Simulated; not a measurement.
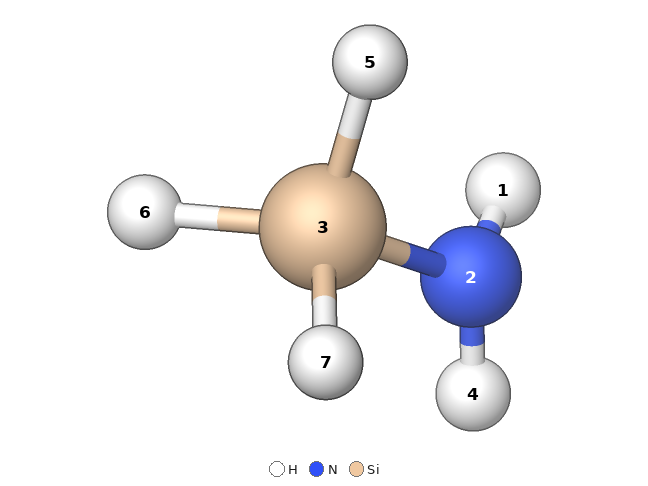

The atoms are numbered. The computed structure is the end point of a PBE0-D4/def2-TZVP optimisation.

Give these bond angles: H1–N2–H4, H1–N2–Si3, N2–Si3–H6, N2–Si3–H5, H5–Si3–H7, H5–Si3–H6.

```json
{"angle": "H1–N2–H4", "degrees": "110.6"}
{"angle": "H1–N2–Si3", "degrees": "119.6"}
{"angle": "N2–Si3–H6", "degrees": "115.9"}
{"angle": "N2–Si3–H5", "degrees": "107.9"}
{"angle": "H5–Si3–H7", "degrees": "110.5"}
{"angle": "H5–Si3–H6", "degrees": "107.3"}
```

The PBE0-D4/def2-TZVP relaxation behind this (7 atoms in its input) took 2 s of wall time on 8 threads of Arm Neoverse V2. The host was shared, and the program was a development build.
